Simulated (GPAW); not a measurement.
## Energy mapping worked by hand: 1 ML Cr on Rh(001), 3 substrate layers

Aim: get Heisenberg couplings of 1 ML Cr on Rh(001), 3 substrate layers from the energies of collinear orders, with pencil and paper, and test them on an order left out of the fit.

Main program and level: GPAW 26.7.0; PBE; plane waves with GPAW's PAW setups, scalar-relativistic.

## (1) The starting structure

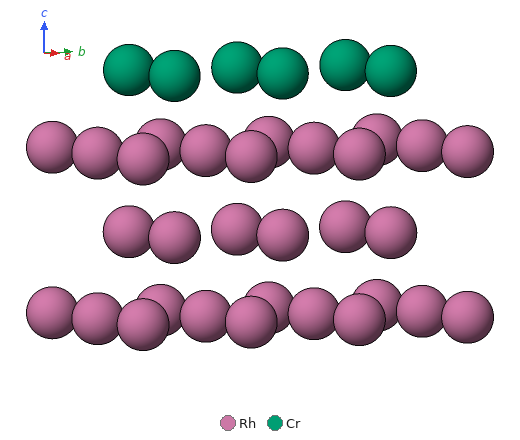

The starting structure, seen from the side, with the c axis up (rhodium pink, chromium teal). 2×3×1 cells are drawn. Some periodic images of atoms are drawn too.

The cell holds 4 atoms: 3 Rh and 1 Cr. Cell: a = 2.684 Å, b = 2.684 Å, c = 19.605 Å, α = 90.0°, β = 90.0°, γ = 90.0°. pseudomorphic film on the substrate's lattice, hard-sphere layer spacings, unrelaxed, 14 A of vacuum. Vacuum lies along c.

As a file:

```
Rh Cr
1.0
     2.68397    0.00000    0.00000
     0.00000    2.68397    0.00000
     0.00000    0.00000   19.60483
Rh Cr
3 1
Direct
  0.00000 0.00000 0.35706
  0.50000 0.50000 0.45386
  0.00000 0.00000 0.55066
  0.50000 0.50000 0.64294
```

## (2) The parallel order

All energies count from this run.

order1.py reads:

```python
import json
import numpy as np
from ase import Atoms
from ase.parallel import paropen, parprint
from gpaw import GPAW

atoms = Atoms(['Rh', 'Rh', 'Rh', 'Cr'],
    cell=[[2.683965, 0.0, 0.0],
         [0.0, 2.683965, 0.0],
         [0.0, 0.0, 19.604832]],
    scaled_positions=[[0.0, 0.0, 0.357055],
         [0.5, 0.5, 0.45386],
         [0.0, 0.0, 0.550665],
         [0.5, 0.5, 0.642945]],
    pbc=True,
    magmoms=[0.0, 0.0, 0.0, 2.5])
atoms.calc = GPAW(mode={'name': 'pw', 'ecut': 500},
    xc='PBE',
    kpts={'size': (12, 12, 1), 'gamma': True},
    occupations={'name': 'fermi-dirac', 'width': 0.05},
    convergence={'density': 1e-05, 'energy': 1e-05},
    maxiter=250,
    symmetry={'tolerance': 1e-4},
    txt='order1.txt')
e = atoms.get_potential_energy(force_consistent=True)
res = {'free_energy': e, 'energy_sigma0': atoms.get_potential_energy(), 'fermi_energy': atoms.calc.get_fermi_level()}
res['moments'] = atoms.get_magnetic_moments().tolist()
res['total'] = atoms.get_magnetic_moment()
parprint('site moments (muB):', np.round(res['moments'], 3))
parprint(f"total moment: {res['total']:.3f} muB")
parprint(f'free energy: {e:.6f} eV')
atoms.calc.write('order1.gpw')
with paropen('results.json', 'w') as f:
    json.dump(res, f)
```

The run is started by

```
$ OMP_NUM_THREADS=1 mpirun -n 4 gpaw python order1.py > order1.log
```

Numbers of over 12 decimals in the logs are rounded to 6 here.

The program printed:

```text
site moments (muB): [ 0.03  -0.142 -0.13   3.082]
total moment: 3.504 muB
free energy: -28.796616 eV

--- order1.txt ---
Input parameters:
  mode=PW(ecut=500),
  convergence={'density': 1e-05, 'energy': 1e-05},
  kpts=MonkhorstPack(size=(12, 12, 1), gamma=True),
  maxiter=250,
  occupations=Occupations(name='fermi-dirac', width=0.05),
  symmetry=Symmetry(tolerance=0.0001),
  xc=XC(name='PBE')

[...]
|         22 |         0.294 |     1.000 |         0.966 |     1.000 |
[...]
|         31 |         2.450 |     0.000 |         4.467 |     0.000 |
|         32 |         2.450 |     0.000 |         4.467 |     0.000 |
|         33 |         3.879 |     0.000 |         4.859 |     0.000 |
|        ... |               |           |               |           |
|         36 |         7.906 |     0.000 |         8.152 |     0.000 |

No gap
No difference between direct/indirect transitions

[key lines of the parts left out:]
Free energy:     -28.796616
Converged in 48 steps
dipole moment: (-16.153312, -16.153312, 0.086966)  # |e|*Ang
Fermi level: 1.698
```

Elapsed: 2.2 min, on 4 MPI ranks of Arm Neoverse V1, shared host; peak memory 1.1 GiB.

Spin moment in the augmentation sphere by atom:

```csv
atom,spin moment in the augmentation sphere (μB)
Rh1,0.03
Rh2,-0.14
Rh3,-0.13
Cr4,3.08
```

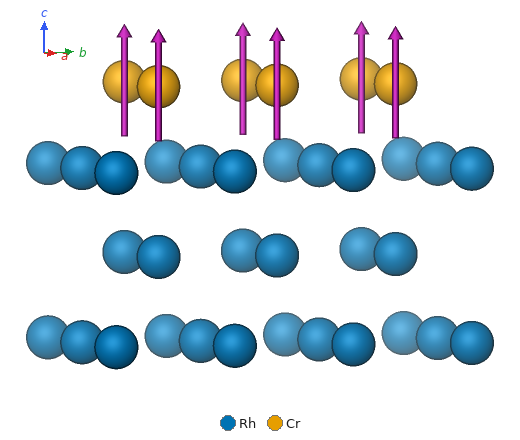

Spin moment in the augmentation sphere as arrows, the longest 3.08 μB. Up and down stand for the sign. Arrows give size and sign along the axis of quantisation, drawn up and down the page. 2×3×1 cells are drawn. Some periodic images of atoms are drawn too.

This step gave:

```yaml
magnetization: 3.504 μB
final_state: ferromagnetic
```

After 48 cycles the largest moment stands at 3.08 μB.

## (3) The orders used for the fit

The other orders were run with the same settings, on meshes that hold the same points. Free energies (smearing 0.05 eV, its entropy term included) are divided by the number of Cr atoms; q is in fractions of the reciprocal vectors of the first run's cell.

```
            order  atoms     mesh  free energy (eV)  eV per Cr  largest moment (μB)
              F +      4  12×12×1          -28.7966   -28.7966                 3.08
AF q=(0,1/2,0) +-      8   12×6×1          -58.1027   -29.0513                 2.93
```

## (4) Counting neighbours

With E = −Σ J e_i·e_j over ordered pairs of unit vectors, turning a neighbour from parallel to opposed costs 2J a Cr atom. So an order lies 2 Σ n J over the parallel one, n being the opposed neighbours in each shell.

| shell | distance (Å) | neighbours | opposed in AF q=(0,1/2,0) +- | opposed in AF q=(1/2,1/2,0) +- |
| --- | --- | --- | --- | --- |
| J1 | 2.68 | 4 | 2 | 4 |
| J2 | 3.80 | 4 | 4 | 0 |

Only J1 is kept.

## (5) Solving

```
2 × 2 × J1 = -254.72 meV    (AF q=(0,1/2,0) +-)
J1 = -63.68 meV
```

## (6) The test

The couplings now give the orders that were left out:

```
2 × 4 × (-63.68) = -509.44 meV    (AF q=(1/2,1/2,0) +-)
```

The runs themselves:

| order | atoms | mesh | free energy (eV) | eV per Cr | largest moment (μB) | over the parallel order (meV) | foretold (meV) |
| --- | --- | --- | --- | --- | --- | --- | --- |
| AF q=(1/2,1/2,0) +- | 8 | 6×12×1 | -58.2355 | -29.1178 | 2.86 | -321.13 | -509.44 |

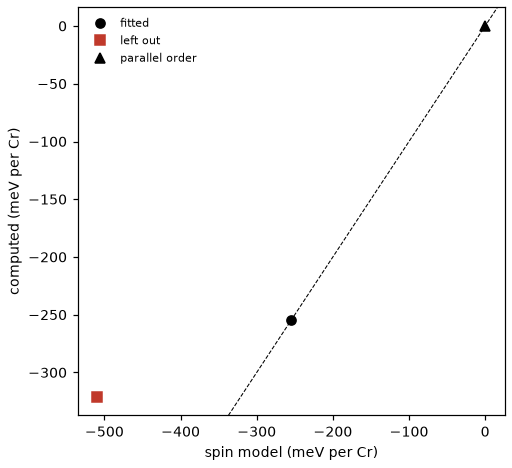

Computed energies of the orders against the model; the dashed line marks agreement.

## (7) One more shell

The miss asks for the next shell, which takes one more order into the fit and leaves none for a test.

```
2 × 2 × J1 + 2 × 4 × J2 = -254.72 meV    (AF q=(0,1/2,0) +-)
2 × 4 × J1 = -321.13 meV    (AF q=(1/2,1/2,0) +-)
J1 = -40.14 meV
J2 = -11.77 meV
```

## (8) Outcome

```
J1 (Cr–Cr at 2.68 Å)                : -63.7 meV
largest miss on the orders left out : 188 meV
J1 with 2 shells                    : -40.1 meV
J2 with 2 shells                    : -11.8 meV
```

In words: The model misses the order left out by 188 meV, 59 % of the span of the orders, so it fails: these couplings alone don't describe the crystal. With the next shell added the couplings are J1 = -40.14 and J2 = -11.77 meV, untested. The first dropped shell that the test feels is J2 at 3.80 Å. The site moments spread by 7.1 % over the orders. In a metal couplings reach far, and the mesh was not tested. The couplings are effective ones: further shells with opposed neighbours are folded into them or show in the miss. No mean-field temperature is given: it needs a model that holds, an unfrustrated order and couplings in all three dimensions.

[Logs and program files are shortened in this print: banners, set-up blocks, solver, clock and traceback lines can be left out without a mark of their own.]

[Logs are printed without paths, hosts, clocks, repeated set-up lines and the standing remarks that a program may print on its own settings, such as how far it seeks lower states.]

[Hosts, paths, dates, database ids (printed as entryN), source tags and the programs' standing remarks are cut or masked in the printed files.]

[Where a cell is said to come from a database of computed structures, the database is the Materials Project.]
